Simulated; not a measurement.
# Molecular dynamics of rock-salt BaO, displaced supercell (64 atoms), part 2 of 3

Wanted: a short trajectory of rock-salt BaO, displaced supercell (64 atoms) with its pair distributions.

Kohn-Sham DFT, PBE, PAW (set soft_2), plane waves.

The cell: 32 Ba and 32 O. Only the Γ point is sampled, in a cell whose shortest periodic width is 11 Å. The levels lack spin–orbit coupling.

So far. Step 2 (Single point at the start): The r.m.s. force component of 0.51 eV/Å and the pressure of 3.2 GPa set the starting point.

## (3) Dynamics at 300 K

A Nosé–Hoover thermostat steers the temperature while disturbing the dynamics little. The time step is 1.0 fs.

input.yaml

```yaml
crystal:
  lattice:
    - [11.078, 0.0, 0.0]
    - [0.0, 11.078, 0.0]
    - [0.0, 0.0, 11.078]
  atoms:
    [... the 64 atom lines of step 2 ...]
kpoints:
  mp_grid: { grid: [1, 1, 1] }
hamiltonian:
  xc: pbe
scf:
  occupations: { method: fermi_dirac, width: 0.025 }
output:
  forces: true
  stress: true
md:
  timestep: 1.0
  n_steps: 280
  ensemble: nvt_nose_hoover
  temperature: 300
  initial_velocities: maxwell_boltzmann
  seed: 8487
```

The run is started by

```
> dft run input.yaml --threads 4 --pin off --max-ram 8192MiB --backend cpu --events-out ev --progress --plain --runs-dir out
```

Numbers of over 12 decimals in the logs are rounded to 6 here.

Output:

```text
Warning: md: disabling space-group detection — thermal motion breaks the input geometry's symmetry, so no spatial operation reduces the k-mesh or symmetrises the density; time reversal is kept, so that k and −k are solved as one point where they differ and the mesh holds both, and exact exchange and, on two spinor components, a DFT+U term hold to it where the run has them: [...]
Warning: output.stress: scf.convergence.dr2_threshold = 6.4e-8 eV (the default of an md: trajectory) is looser than the 6.4e-9 eV advised for a printed stress (1e-10 eV for each atom of the cell: 64). What an SCF threshold leaves in a stress goes as its square root, and in the free energy as the threshold itself, and one threshold admits the most on a small cell: [...]
[...]
Crystal: 64 atoms, lattice volume = 1359.515 Å³
Basis set: ecut = 420 eV, 26745 PW (Γ), exchange–correlation on 150×150×150 points (8 copies of the dense FFT grid, shifted against one another)
Bands: 320, of which v1, the nominal top of the filled ones, is band 256 counted from 1 (255 counted from 0)
Symmetry: 1 space group operations
k-points: 1
[...]
SCF iter   1: F=—  HF=-208617.839141 eV  |F-HF|=—  |Δ(HF+E_count)|=         —  Δρ=4.05e-3  dr2=2.86e-1  ethr=1.77e-3  ⟨swp⟩=8.0  Hψ=1658  notcnv=0  defer=22
[...]
SCF iter  10: F=-208617.783100 eV  HF=-208617.783100 eV  |F-HF|=2.43e-8  |Δ(HF+E_count)|=   1.65e-8  Δρ=1.81e-6  dr2=3.88e-8  ethr=1.25e-11  ⟨swp⟩=4.0  Hψ=1090  notcnv=0
SCF 1 converged in 10 iterations: F = -208617.783100 eV  dr2 = 3.88e-8
[...]
md step     0: t =     0.00 fs  T =   300.0 K  F+E_penalty+E_count = -208617.78310001 eV  E_kin = 2.443014 eV  conserved = -208615.34008603 eV  P_inst = 3.4188 GPa  (10 SCF iters)
[... from here on, the SCF cycles and remarks between the steps are left out ...]
md step     1: t =     1.00 fs  T =   303.0 K  F+E_penalty+E_count = -208617.80753694 eV  E_kin = 2.467418 eV  conserved = -208615.34011837 eV  P_inst = 3.4145 GPa  (7 SCF iters)
md step     2: t =     2.00 fs  T =   306.7 K  F+E_penalty+E_count = -208617.83789834 eV  E_kin = 2.497736 eV  conserved = -208615.34015590 eV  P_inst = 3.4099 GPa  (7 SCF iters)
md step     3: t =     3.00 fs  T =   311.1 K  F+E_penalty+E_count = -208617.87356021 eV  E_kin = 2.533337 eV  conserved = -208615.34019966 eV  P_inst = 3.4051 GPa  (7 SCF iters)
md step     4: t =     4.00 fs  T =   316.0 K  F+E_penalty+E_count = -208617.91381359 eV  E_kin = 2.573504 eV  conserved = -208615.34024928 eV  P_inst = 3.4001 GPa  (7 SCF iters)
md step     5: t =     5.00 fs  T =   321.4 K  F+E_penalty+E_count = -208617.95787855 eV  E_kin = 2.617451 eV  conserved = -208615.34030199 eV  P_inst = 3.3952 GPa  (3 SCF iters)
md step     6: t =     6.00 fs  T =   327.2 K  F+E_penalty+E_count = -208618.00491981 eV  E_kin = 2.664334 eV  conserved = -208615.34035668 eV  P_inst = 3.3903 GPa  (4 SCF iters)
md step     7: t =     7.00 fs  T =   333.2 K  F+E_penalty+E_count = -208618.05406360 eV  E_kin = 2.713267 eV  conserved = -208615.34041300 eV  P_inst = 3.3855 GPa  (2 SCF iters)
md step     8: t =     8.00 fs  T =   339.3 K  F+E_penalty+E_count = -208618.10441547 eV  E_kin = 2.763343 eV  conserved = -208615.34046977 eV  P_inst = 3.3810 GPa  (4 SCF iters)
md step     9: t =     9.00 fs  T =   345.5 K  F+E_penalty+E_count = -208618.15507811 eV  E_kin = 2.813655 eV  conserved = -208615.34052543 eV  P_inst = 3.3769 GPa  (2 SCF iters)
md step    10: t =    10.00 fs  T =   351.6 K  F+E_penalty+E_count = -208618.20516947 eV  E_kin = 2.863305 eV  conserved = -208615.34057934 eV  P_inst = 3.3730 GPa  (8 SCF iters)
md step    11: t =    11.00 fs  T =   357.5 K  F+E_penalty+E_count = -208618.25383994 eV  E_kin = 2.911430 eV  conserved = -208615.34063039 eV  P_inst = 3.3698 GPa  (3 SCF iters)
md step    12: t =    12.00 fs  T =   363.1 K  F+E_penalty+E_count = -208618.30028858 eV  E_kin = 2.957217 eV  conserved = -208615.34067746 eV  P_inst = 3.3671 GPa  (3 SCF iters)
md step    13: t =    13.00 fs  T =   368.4 K  F+E_penalty+E_count = -208618.34377804 eV  E_kin = 2.999913 eV  conserved = -208615.34072016 eV  P_inst = 3.3649 GPa  (2 SCF iters)
md step    14: t =    14.00 fs  T =   373.2 K  F+E_penalty+E_count = -208618.38364753 eV  E_kin = 3.038845 eV  conserved = -208615.34075784 eV  P_inst = 3.3634 GPa  (2 SCF iters)
md step    15: t =    15.00 fs  T =   377.4 K  F+E_penalty+E_count = -208618.41932390 eV  E_kin = 3.073430 eV  conserved = -208615.34078945 eV  P_inst = 3.3625 GPa  (3 SCF iters)
md step    16: t =    16.00 fs  T =   381.1 K  F+E_penalty+E_count = -208618.45033052 eV  E_kin = 3.103179 eV  conserved = -208615.34081369 eV  P_inst = 3.3623 GPa  (2 SCF iters)
md step    17: t =    17.00 fs  T =   384.1 K  F+E_penalty+E_count = -208618.47629370 eV  E_kin = 3.127712 eV  conserved = -208615.34083066 eV  P_inst = 3.3628 GPa  (3 SCF iters)
md step    18: t =    18.00 fs  T =   386.4 K  F+E_penalty+E_count = -208618.49694679 eV  E_kin = 3.146752 eV  conserved = -208615.34084117 eV  P_inst = 3.3638 GPa  (2 SCF iters)
md step    19: t =    19.00 fs  T =   388.1 K  F+E_penalty+E_count = -208618.51213181 eV  E_kin = 3.160138 eV  conserved = -208615.34084544 eV  P_inst = 3.3655 GPa  (3 SCF iters)
md step    20: t =    20.00 fs  T =   389.0 K  F+E_penalty+E_count = -208618.52179895 eV  E_kin = 3.167818 eV  conserved = -208615.34084340 eV  P_inst = 3.3677 GPa  (9 SCF iters)
md step    21: t =    21.00 fs  T =   389.3 K  F+E_penalty+E_count = -208618.52600373 eV  E_kin = 3.169847 eV  conserved = -208615.34083483 eV  P_inst = 3.3704 GPa  (3 SCF iters)
md step    22: t =    22.00 fs  T =   388.8 K  F+E_penalty+E_count = -208618.52490252 eV  E_kin = 3.166383 eV  conserved = -208615.34082048 eV  P_inst = 3.3736 GPa  (2 SCF iters)
md step    23: t =    23.00 fs  T =   387.8 K  F+E_penalty+E_count = -208618.51874611 eV  E_kin = 3.157681 eV  conserved = -208615.34080135 eV  P_inst = 3.3772 GPa  (3 SCF iters)
[...]
md step   273: t =   273.00 fs  T =   314.1 K  F+E_penalty+E_count = -208619.40155553 eV  E_kin = 2.557471 eV  conserved = -208615.34084587 eV  P_inst = 3.1303 GPa  (3 SCF iters)
md step   274: t =   274.00 fs  T =   311.3 K  F+E_penalty+E_count = -208619.38402810 eV  E_kin = 2.535415 eV  conserved = -208615.34083700 eV  P_inst = 3.1288 GPa  (2 SCF iters)
md step   275: t =   275.00 fs  T =   308.4 K  F+E_penalty+E_count = -208619.36439906 eV  E_kin = 2.511289 eV  conserved = -208615.34082648 eV  P_inst = 3.1278 GPa  (3 SCF iters)
md step   276: t =   276.00 fs  T =   305.2 K  F+E_penalty+E_count = -208619.34286571 eV  E_kin = 2.485300 eV  conserved = -208615.34081279 eV  P_inst = 3.1275 GPa  (2 SCF iters)
md step   277: t =   277.00 fs  T =   301.8 K  F+E_penalty+E_count = -208619.31964863 eV  E_kin = 2.457677 eV  conserved = -208615.34079730 eV  P_inst = 3.1277 GPa  (2 SCF iters)
md step   278: t =   278.00 fs  T =   298.2 K  F+E_penalty+E_count = -208619.29498880 eV  E_kin = 2.428668 eV  conserved = -208615.34078097 eV  P_inst = 3.1284 GPa  (2 SCF iters)
md step   279: t =   279.00 fs  T =   294.5 K  F+E_penalty+E_count = -208619.26914455 eV  E_kin = 2.398538 eV  conserved = -208615.34076453 eV  P_inst = 3.1297 GPa  (2 SCF iters)
md step   280: t =   280.00 fs  T =   290.7 K  F+E_penalty+E_count = -208619.24238833 eV  E_kin = 2.367567 eV  conserved = -208615.34074750 eV  P_inst = 3.1315 GPa  (7 SCF iters)
SCF converged after 7 iterations
Free energy (F): -208619.242388 eV
[...]
Internal energy: -208619.242388 eV  (E = F + TS)
E sigma→0 (E₀):  -208619.242388 eV
Fermi energy:    9.772885 eV
[...]
--- Forces (eV/Å), atoms counted from 1 ---
  atom   1  Ba    -0.18504721    -0.14991996    -0.06113716
  atom   2  O      0.19194410    -0.00623452     0.28957052
  atom   3  Ba    -0.01547032     0.17189443    -0.44886798
  atom   4  O      0.08813270    -0.23356530    -0.15495665
  atom   5  Ba     0.34763082    -0.24092010    -0.27662353
  atom   6  O      0.46621121     0.11330816     0.40897882
  atom   7  Ba    -0.15398293     0.17526286     0.07229761
  atom   8  O      0.02789153     0.07780152    -0.34710491
  atom   9  Ba     0.36192516    -0.08204549     0.30105998
  atom  10  O     -0.17050125     0.51738680    -0.44165867
  atom  11  Ba     0.76406731    -0.17084607    -0.32543077
  atom  12  O      0.04513274    -0.94789683     0.21599490
  atom  13  Ba    -0.27857359    -0.56180081     0.15972241
  atom  14  O      0.27218710     0.12469075    -0.17339952
[...]
atom  63  Ba     0.81235078    -0.46547657     0.55564438
  atom  64  O      0.20936103     0.00617592     0.20184426
  max |Σ_I F_I| component: 8.31e-6 eV/Å
--- Stress (GPa, compression-positive) ---
        3.008889       0.009671       0.131314
        0.009671       2.732771       0.072965
        0.131314       0.072965       3.085926
  P = ⅓ Tr σ = 2.9425 GPa (29.425 kbar)
--- MD trajectory: 280 steps, t = 0.0 → 280.0 fs ---
  final state: T = 290.7 K   F+E_penalty+E_count = -208619.24238833 eV   E_kin = 2.367567 eV
  conserved energy: peak-to-peak 8.485e-4 eV (1.326e-5 eV/atom) over 280.0 fs
```

Run time: 25 min. Hardware: 4 threads of Arm Neoverse V2, shared host; peak memory 1.6 GiB.

The program notes that the SCF threshold is loose for the stress and it switched symmetry off.

Rows from the run:

```
time (fs)  T (K)  potential (meV/atom)  conserved (meV/atom)
      0.0    300                   0.0                  0.00
     19.0    388                 -11.4                 -0.01
     37.0    341                  -6.3                  0.00
     56.0    371                 -11.6                 -0.01
     75.0    396                 -17.4                 -0.01
     93.0    392                 -20.1                 -0.01
    112.0    367                 -20.5                 -0.01
    131.0    300                 -14.3                 -0.01
    149.0    336                 -20.2                 -0.01
    168.0    349                 -23.2                 -0.01
    187.0    306                 -19.0                 -0.01
    205.0    295                 -18.6                 -0.01
    224.0    324                 -23.4                 -0.01
    243.0    305                 -22.1                 -0.01
    261.0    323                 -25.5                 -0.01
    280.0    291                 -22.8                 -0.01
```

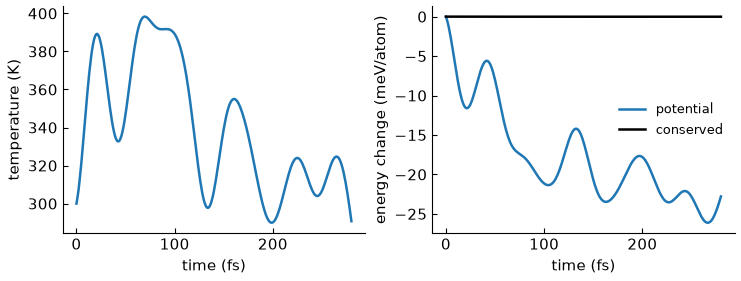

Temperature and energies against time.

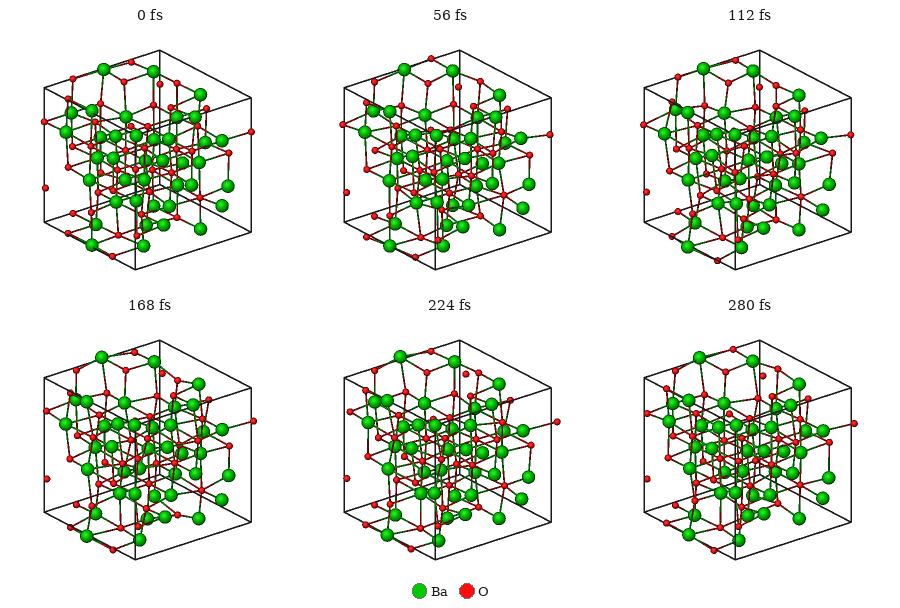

6 frames of the run. Bonds to atoms that aren't drawn are left out.

Mean square displacement from the first frame to the last: Ba 0.056 Å², O 0.074 Å².

Table of mean square displacement by time lag:

```
time lag (fs)  Ba (Å²)  O (Å²)
          1.0   6.9e-6  5.2e-5
         18.0  0.00222  0.0156
         29.0  0.00567  0.0363
         47.0   0.0142  0.0719
         64.0   0.0245  0.0946
         76.0   0.0325   0.103
         93.0   0.0439   0.107
        111.0   0.0547   0.109
        122.0   0.0601   0.109
        140.0   0.0663   0.101
```

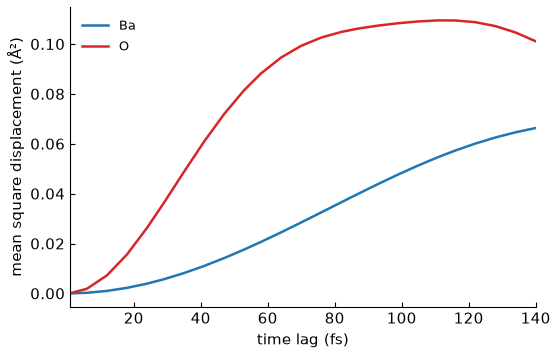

Mean square displacement against time lag.

Over the second half of 280 fs the temperature averages 318 K with swings of 18 K r.m.s. The conserved energy stays within 0.013 meV/atom, peak to peak. From first frame to last O has the largest mean square displacement, 0.074 Å² at the end; the farthest move is 0.49 Å. The run spans 0.28 ps, too short for its means to be equilibrium values.

## (4) Distances and neighbours late in the run

The g(r) is a mean over the second half; what follows it is taken at the last frame.

Bonds before and after, by the cutoffs listed below:

```
pair  bonds before  bonds after  mean before (Å)  mean after (Å)  spread before (Å)  spread after (Å)
Ba-O           192          192            2.776           2.779              0.137             0.160
```

Density 5.99 g/cm³, 21.24 Å³ an atom.

Mean of 14 frames. Pair distribution functions g(r), in bins of 0.2 Å:

```
r (Å)  total  Ba-Ba  Ba-O   O-O
 2.30   0.03   0.00  0.06  0.00
 2.50   1.54   0.00  3.08  0.00
 2.70   2.50   0.00  5.00  0.00
 2.90   1.73   0.00  3.45  0.00
 3.10   0.77   0.00  1.55  0.00
 3.30   0.07   0.00  0.14  0.01
 3.50   0.10   0.00  0.00  0.40
 3.70   1.20   1.97  0.00  2.82
 3.90   3.69   8.50  0.00  6.25
 4.10   1.46   2.58  0.00  3.25
 4.30   0.28   0.17  0.21  0.50
 4.50   0.42   0.00  0.83  0.01
 4.70   0.99   0.00  1.98  0.00
 4.90   1.00   0.00  2.00  0.00
 5.10   0.38   0.03  0.75  0.01
 5.30   0.33   0.50  0.10  0.60
 5.50   0.84   1.75  0.02  1.56
 5.70   0.63   0.95  0.26  1.05
 5.90   0.88   0.07  1.69  0.08
 6.10   1.83   0.00  3.66  0.00
 6.30   1.72   0.01  3.39  0.09
 6.50   1.16   0.61  1.38  1.26
 6.70   2.05   4.30  0.20  3.49
 6.90   1.65   3.53  0.01  3.04
 7.10   0.31   0.36  0.00  0.90
 7.30   0.01   0.01  0.00  0.05
 7.50   0.09   0.12  0.00  0.22
 7.70   0.62   1.18  0.05  1.18
```

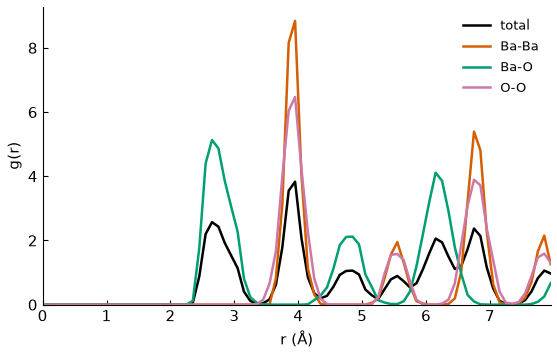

Pair distribution functions.

Bonds by pair of elements; cutoffs follow the first minimum of g(r), held within bounds set by covalent radii, and pairs that aren't listed don't count as bonded:

```
pair A-B  cutoff (Å)  bonds  mean length (Å)  spread (Å)  shortest (Å)  B about A  A about B
    Ba-O        3.62    192             2.78        0.16          2.45          6          6
```

How many atoms have how many bonded neighbours:

```
element  mean   6
     Ba     6  32
      O     6  32
```

Bond angles (no mean is given where the spread exceeds 20°):

```
  angle  count  mean (°)  spread (°)
Ba-O-Ba    480         -           -
 O-Ba-O    480         -           -
```

For some of the pairs, g(r) has its first main peak near 3.92 Å (Ba-Ba), 2.73 Å (Ba-O) and 3.92 Å (O-O). Counting bonds as in the table, all Ba atoms have 6 and all O atoms have 6 bonded neighbours.

[end of part 2 of 3]

[Logs are printed without paths, hosts, clocks, repeated set-up lines and the standing remarks that a program may print on its own settings, such as how far it seeks lower states.]

[Hosts, paths, dates, database ids (printed as entryN), source tags and the programs' standing remarks are cut or masked in the printed files.]
